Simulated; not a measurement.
Geometry relaxation, with input and output: SiO (part 1 of 3)

System: SiO (slab, 8 atoms in the cell).
Method: DFT PBE+D3(BJ), scalar-relativistic, plane waves, PAW, no spin polarisation.

The input holds or restrains some coordinates. Forces given for the steps count only the free coordinates. Figures and captions count atoms from 1; the log counts them from 0 in places.

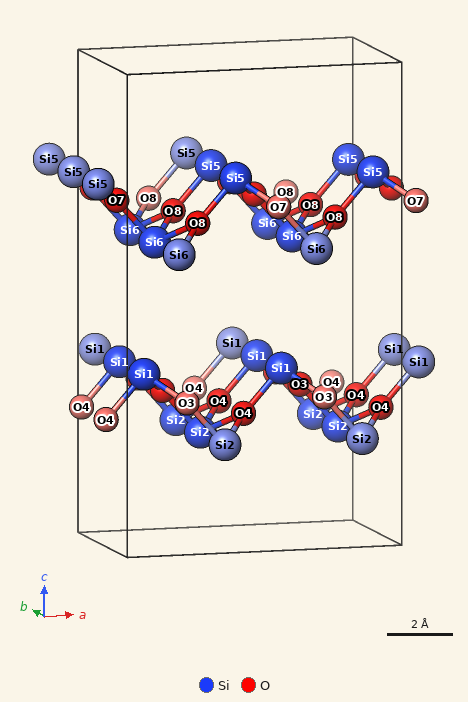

Figure 1. The input geometry (ball-and-stick view of the 2 × 2 repeat of the cell, with the vacuum cut short, seen slightly off an axis; neighbours outside the cell are drawn fainter; atoms are numbered from 1 in the order of the input). An atom can appear more than once, as a periodic image. Near neighbours in the periodic cell (some may lie outside the picture): Si has 3 O at 1.82 to 1.83 Å; O has 3 Si at 1.82 to 1.83 Å.

Summary:

```csv
quantity,value
outcome,converged under the restraints of the input
electrons treated,40
free energy,−4814.6705 eV
"work function, top face",4.63 eV
"work function, bottom face",4.79 eV
Fermi energy,0.468 eV
gap on the k-point mesh,1.17 eV
final volume,257.68 Å³
work function (upper face),4.63 eV
"largest force (length of the vector) at the end, held atoms and coordinates included",0.177 eV/Å
hardware,"1 thread of AMD EPYC (Zen 5), 32 GiB of memory available, shared host"
wall time,38 s
peak memory,0.52 GiB
```

Remarks:

The program warns: the exchange-correlation potential is rough where the density is thin.

Input file:
```yaml
crystal:
  lattice:
    - [4.4361083514, 0.0, 0.0]
    - [0.0, 2.6750283611, 0.0]
    - [0.0, 0.0, 21.714102006]
  atoms:
    - { symbol: Si, position: [0.1680210534, 0.25, 0.304340502] }
    - { symbol: Si, position: [0.6680210534, 0.75, 0.2072385954] }
    - { symbol: O, position: [0.3919789466, 0.75, 0.2699751096] }
    - { symbol: O, position: [-0.1080210534, 0.25, 0.2414977778] }
    - { symbol: Si, position: [-0.1653122799, 0.25, 0.5814271365] }
    - { symbol: Si, position: [0.3346877201, 0.75, 0.4843239829] }
    - { symbol: O, position: [0.0586456132, 0.75, 0.5471647178] }
    - { symbol: O, position: [-0.4413543868, 0.25, 0.5186915671] }
basis:
  ecutwfc: 420
kpoints:
  mp_grid: { grid: [6, 10, 1] }
hamiltonian:
  xc: pbe
  dispersion: d3bj
scf:
  occupations: { method: gaussian, width: 0.05 }
output:
  forces: true
  eigenvalues: true
  write_density: true
  write_potential: true
  elf: true
  volumetric_format: npy
relax:
  adjacent_minimum: "off"
  f_tol: 0.003
  max_steps: 20
  constraints: [{ site: 1 }, { sites: [0, 2, 3, 4, 5, 6, 7], fix: xy }]
efield:
  axis: 3
  dipole_correction: true
  ramp_width: 0.04
```

Launch command:
```bash
dft run input.yaml --threads 1 --pin off --max-ram 3072MiB --backend cpu --events-out ev --progress --plain --runs-dir out
```

Output:
```
Engine: dft, x86_64-unknown-linux-gnu
Pseudopotentials: kind: paw
Pseudopotential: Si, paw, valence charge 4, recommended cutoff 420 eV (normal), Si.paw
Pseudopotential: O, paw, valence charge 6, recommended cutoff 420 eV (normal), O.paw
Functional definition: PBE
  parameter kappa = 0.804
  parameter beta = 0.06672455060314922
  exchange = pbe_x(kappa = kappa, mu = beta*pi^2/3)
  correlation = pbe_c(beta = beta)
Crystal: 8 atoms, lattice volume = 257.675 Å³
Basis set: ecut = 420 eV, 5095 PW (Γ), exchange–correlation on 60×36×300 points (8 copies of the dense FFT grid, shifted against one another)
Bands: 28, of which v1, the nominal top of the filled ones, is band 20 counted from 1 (19 counted from 0)
Symmetry: 2 space group operations
Space group: Pm (ITA 6), of the structure as read, at distance tolerance 6.4e-5 Å
k-points: 24 of 60 (time reversal used)
Non-local potential: Si, projectors of the file, l = 0: 2, l = 1: 2, l = 2: 2
Non-local potential: O, projectors of the file, l = 0: 2, l = 1: 2, l = 2: 1
PAW form: soft (Blöchl's): semilocal exchange-correlation on the pseudo side does not see the compensation charge
PAW one-centre angular grid: Si, 110 points (default); XC on 64 Gauss nodes
PAW one-centre angular grid: O, 110 points (default); XC on 64 Gauss nodes
Initial density: superposition of atomic densities (neutral atoms: chi_scale 0, normalization atom), corrected by the library's trained network
Initial wavefunctions: pseudopotential atomic-orbital guess
Functional: x = pbe(κ = 0.804, μ = 0.2195149727645171), c = pbe(β = 0.06672455060314922)
SCF iter   1: F=—  HF=-4814.655590 eV  |F-HF|=—  |Δ(HF+E_count)|=         —  Δρ=4.15e-3  dr2=5.16e-2  ethr=1.77e-3  p=-0.007 e·Å  D=-4.88e-3 V/Å  ΔV_dip=0.11 eV  dr2_dipole=1.74e-3  V_vac-E_F(+/−)=4.70/4.59 eV  ⟨swp⟩=9.5  Hψ=4325  notcnv=0  defer=3
efield: sawtooth ramp at fractional position 0.8743 (placed from the atoms, in the widest stretch of the axis that holds none; the zero of the levels goes with the place), width 0.0400; the density the first Hamiltonian is built on has a dipole p = -0.007 e·Å; the dipole correction subtracts the counter field D = -4.88e-3 V/Å, which shifts the + side's vacuum level by +0.11 eV against the − side's; the planar-averaged density in the ramp window peaks in size at 7.6e-5 e/Å³
preconditioner: auto → Resta (q_TF=auto, 2.000 Å⁻¹)  ε∞=2.7  [insulator: Δε(μ)=1.316 eV  Ē_g=9.930 eV  σ=0.050 eV  W_gap=1.00  n_scr=30 (ndim 8)  ℏωp=13.1 eV  f_vac=0.476  D(μ)=0.00/eV (n_scr^D=0)  ε∞_Penn≈2.7  vacuum switching on, ρ_ref=7.2e-3 e/Å³]
SCF iter   2: F=—  HF=-4814.657177 eV  |F-HF|=—  |Δ(HF+E_count)|=   1.59e-3  Δρ=1.97e-3  dr2=1.04e-2  ethr=1.29e-4  p=0.007 e·Å  D=5.17e-3 V/Å  ΔV_dip=-0.11 eV  dr2_dipole=2.73e-5  V_vac-E_F(+/−)=4.60/4.72 eV  ⟨swp⟩=3.0  Hψ=1420  notcnv=0  defer=87
SCF iter   3: F=—  HF=-4814.660618 eV  |F-HF|=—  |Δ(HF+E_count)|=   3.44e-3  Δρ=7.77e-4  dr2=2.51e-3  ethr=2.59e-5  p=0.004 e·Å  D=2.74e-3 V/Å  ΔV_dip=-0.06 eV  dr2_dipole=1.84e-4  V_vac-E_F(+/−)=4.69/4.75 eV  ⟨swp⟩=2.7  Hψ=1007  notcnv=0  defer=87
SCF iter   4: F=—  HF=-4814.661217 eV  |F-HF|=—  |Δ(HF+E_count)|=   5.99e-4  Δρ=2.08e-4  dr2=1.59e-4  ethr=6.26e-6  p=0.008 e·Å  D=5.85e-3 V/Å  ΔV_dip=-0.13 eV  dr2_dipole=7.56e-6  V_vac-E_F(+/−)=4.67/4.80 eV  ⟨swp⟩=2.5  Hψ=981  notcnv=0  defer=87
SCF iter   5: F=—  HF=-4814.661472 eV  |F-HF|=—  |Δ(HF+E_count)|=   2.55e-4  Δρ=1.26e-4  dr2=5.35e-5  ethr=3.97e-7  p=0.007 e·Å  D=5.00e-3 V/Å  ΔV_dip=-0.11 eV  dr2_dipole=3.66e-6  V_vac-E_F(+/−)=4.68/4.79 eV  ⟨swp⟩=2.3  Hψ=1093  notcnv=0  defer=87
SCF iter   6: F=—  HF=-4814.661476 eV  |F-HF|=—  |Δ(HF+E_count)|=   3.81e-6  Δρ=5.05e-5  dr2=8.60e-6  ethr=1.34e-7  p=0.008 e·Å  D=5.36e-3 V/Å  ΔV_dip=-0.12 eV  dr2_dipole=8.13e-8  V_vac-E_F(+/−)=4.68/4.80 eV  ⟨swp⟩=2.0  Hψ=954  notcnv=0  defer=87
SCF iter   7: F=—  HF=-4814.661476 eV  |F-HF|=—  |Δ(HF+E_count)|=   1.56e-7  Δρ=1.41e-5  dr2=5.91e-7  ethr=2.15e-8  p=0.008 e·Å  D=5.32e-3 V/Å  ΔV_dip=-0.12 eV  dr2_dipole=7.79e-10  V_vac-E_F(+/−)=4.68/4.80 eV  ⟨swp⟩=2.2  Hψ=979  notcnv=0  defer=87
iter 8 did not close the SCF: its close was put off until two iterations running show no level that it waits for move by more than its bar (scf_convergence_deferred on its scf_iter line)
SCF iter   8: F=-4814.661477 eV  HF=-4814.661477 eV  |F-HF|=1.22e-7  |Δ(HF+E_count)|=   5.67e-7  Δρ=7.29e-6  dr2=1.79e-7  ethr=5.62e-10  p=0.008 e·Å  D=5.28e-3 V/Å  ΔV_dip=-0.11 eV  dr2_dipole=1.59e-8  V_vac-E_F(+/−)=4.68/4.80 eV  ⟨swp⟩=21.2  Hψ=6625  notcnv=0
iter 9 did not close the SCF: its close was put off until two iterations running show no level that it waits for move by more than its bar (scf_convergence_deferred on its scf_iter line)
SCF iter   9: F=-4814.661477 eV  HF=-4814.661477 eV  |F-HF|=7.24e-9  |Δ(HF+E_count)|=   6.36e-9  Δρ=1.85e-6  dr2=1.10e-8  ethr=4.49e-10  p=0.008 e·Å  D=5.31e-3 V/Å  ΔV_dip=-0.12 eV  dr2_dipole=4.88e-10  V_vac-E_F(+/−)=4.68/4.80 eV  ⟨swp⟩=8.8  Hψ=5156  notcnv=0
SCF iter  10: F=-4814.661477 eV  HF=-4814.661477 eV  |F-HF|=4.03e-10  |Δ(HF+E_count)|=   1.11e-8  Δρ=3.85e-7  dr2=4.78e-10  ethr=2.74e-11  p=0.008 e·Å  D=5.30e-3 V/Å  ΔV_dip=-0.12 eV  dr2_dipole=4.99e-12  V_vac-E_F(+/−)=4.68/4.80 eV  ⟨swp⟩=7.5  Hψ=4414  notcnv=0
SCF 1 converged in 10 iterations: F = -4814.661477 eV  dr2 = 4.78e-10
  greatest PAW one-centre occupation: 0.866 electrons in one spin orbital (limit 2), on the O atom at site 7 (counted from 0), in its partial waves of l = 0
relax step   1: F+E_penalty+E_count = -4814.66147679 eV  Δ(F+E_penalty+E_count) = +0.000e0 eV  max|allowed force component| = 3.504e-2 eV/Å  Δτ_max = 0.0000 Å  (10 SCF iters, dr2 threshold 2.25e-7 eV, accepted)
Initial density: handed on by an earlier stage of this run
Initial wavefunctions: those handed on with the density
iter 1 solved again at ethr=2.21e-4 eV; its pass at ethr=3.10e-3 eV (dr2=8.86e-2 eV) is discarded
SCF iter   1: F=—  HF=-4814.686192 eV  |F-HF|=—  |Δ(HF+E_count)|=         —  Δρ=7.64e-3  dr2=9.03e-2  ethr=2.21e-4  p=0.008 e·Å  D=5.31e-3 V/Å  ΔV_dip=-0.12 eV  dr2_dipole=1.56e-4  V_vac-E_F(+/−)=4.67/4.78 eV  ⟨swp⟩=2.0  Hψ=3264  notcnv=0  defer=85
efield: sawtooth ramp at fractional position 0.8743 (handed on by an earlier solve), width 0.0400; the density the first Hamiltonian is built on has a dipole p = 0.008 e·Å; the dipole correction subtracts the counter field D = 5.31e-3 V/Å, which shifts the + side's vacuum level by -0.12 eV against the − side's; the planar-averaged density in the ramp window peaks in size at 3.6e-6 e/Å³
preconditioner: auto → Resta (q_TF=auto, 2.000 Å⁻¹)  ε∞=2.7  [insulator: Δε(μ)=1.281 eV  Ē_g=9.940 eV  σ=0.050 eV  W_gap=1.00  n_scr=30 (ndim 8)  ℏωp=13.1 eV  f_vac=0.492  D(μ)=0.00/eV (n_scr^D=0)  ε∞_Penn≈2.7  vacuum switching on, ρ_ref=7.2e-3 e/Å³]
SCF iter   2: F=—  HF=-4814.667358 eV  |F-HF|=—  |Δ(HF+E_count)|=   1.88e-2  Δρ=3.83e-3  dr2=1.92e-2  ethr=2.21e-4  p=0.011 e·Å  D=7.54e-3 V/Å  ΔV_dip=-0.16 eV  dr2_dipole=3.22e-5  V_vac-E_F(+/−)=4.64/4.80 eV  ⟨swp⟩=2.2  Hψ=1004  notcnv=0  defer=85
SCF iter   3: F=—  HF=-4814.666246 eV  |F-HF|=—  |Δ(HF+E_count)|=   1.11e-3  Δρ=1.36e-3  dr2=4.28e-3  ethr=4.81e-5  p=0.005 e·Å  D=3.35e-3 V/Å  ΔV_dip=-0.07 eV  dr2_dipole=1.76e-4  V_vac-E_F(+/−)=4.70/4.77 eV  ⟨swp⟩=2.0  Hψ=1109  notcnv=0  defer=85
SCF iter   4: F=—  HF=-4814.665491 eV  |F-HF|=—  |Δ(HF+E_count)|=   7.55e-4  Δρ=3.68e-4  dr2=2.26e-4  ethr=1.07e-5  p=0.009 e·Å  D=5.98e-3 V/Å  ΔV_dip=-0.13 eV  dr2_dipole=9.27e-7  V_vac-E_F(+/−)=4.66/4.79 eV  ⟨swp⟩=2.0  Hψ=1046  notcnv=0  defer=85
SCF iter   5: F=—  HF=-4814.665535 eV  |F-HF|=—  |Δ(HF+E_count)|=   4.42e-5  Δρ=1.31e-4  dr2=6.00e-5  ethr=5.65e-7  p=0.009 e·Å  D=6.06e-3 V/Å  ΔV_dip=-0.13 eV  dr2_dipole=3.26e-6  V_vac-E_F(+/−)=4.66/4.79 eV  ⟨swp⟩=2.1  Hψ=1045  notcnv=0  defer=85
SCF iter   6: F=—  HF=-4814.665680 eV  |F-HF|=—  |Δ(HF+E_count)|=   1.45e-4  Δρ=3.47e-5  dr2=3.48e-6  ethr=1.50e-7  p=0.008 e·Å  D=5.73e-3 V/Å  ΔV_dip=-0.12 eV  dr2_dipole=1.11e-8  V_vac-E_F(+/−)=4.67/4.79 eV  ⟨swp⟩=2.0  Hψ=1001  notcnv=0  defer=85
SCF iter   7: F=—  HF=-4814.665682 eV  |F-HF|=—  |Δ(HF+E_count)|=   1.98e-6  Δρ=9.18e-6  dr2=3.12e-7  ethr=8.70e-9  p=0.008 e·Å  D=5.77e-3 V/Å  ΔV_dip=-0.13 eV  dr2_dipole=2.00e-8  V_vac-E_F(+/−)=4.67/4.79 eV  ⟨swp⟩=2.0  Hψ=988  notcnv=0  defer=85
SCF iter   8: F=—  HF=-4814.665682 eV  |F-HF|=—  |Δ(HF+E_count)|=   1.35e-7  Δρ=4.77e-6  dr2=1.18e-7  ethr=1.92e-10  p=0.008 e·Å  D=5.73e-3 V/Å  ΔV_dip=-0.12 eV  dr2_dipole=3.64e-9  V_vac-E_F(+/−)=4.67/4.79 eV  ⟨swp⟩=19.8  Hψ=6533  notcnv=0
iter 9 did not close the SCF: its close was put off until two iterations running show no level that it waits for move by more than its bar (scf_convergence_deferred on its scf_iter line)
SCF iter   9: F=-4814.665682 eV  HF=-4814.665682 eV  |F-HF|=3.02e-9  |Δ(HF+E_count)|=   5.23e-9  Δρ=1.11e-6  dr2=2.76e-9  ethr=1.92e-10  p=0.008 e·Å  D=5.74e-3 V/Å  ΔV_dip=-0.12 eV  dr2_dipole=2.36e-11  V_vac-E_F(+/−)=4.67/4.79 eV  ⟨swp⟩=10.4  Hψ=4713  notcnv=0
SCF iter  10: F=-4814.665682 eV  HF=-4814.665682 eV  |F-HF|=5.46e-12  |Δ(HF+E_count)|=   3.41e-9  Δρ=2.51e-7  dr2=1.86e-10  ethr=6.90e-12  p=0.008 e·Å  D=5.74e-3 V/Å  ΔV_dip=-0.12 eV  dr2_dipole=1.17e-11  V_vac-E_F(+/−)=4.67/4.79 eV  ⟨swp⟩=7.0  Hψ=4210  notcnv=0
SCF 2 converged in 10 iterations: F = -4814.665682 eV  dr2 = 1.86e-10
relax step   2: F+E_penalty+E_count = -4814.66568164 eV  Δ(F+E_penalty+E_count) = -4.205e-3 eV  max|allowed force component| = 3.593e-2 eV/Å  Δτ_max = 0.1077 Å  (10 SCF iters, accepted)
iter 1 solved again at ethr=7.38e-4 eV; its pass at ethr=3.10e-3 eV (dr2=2.95e-1 eV) is discarded
```
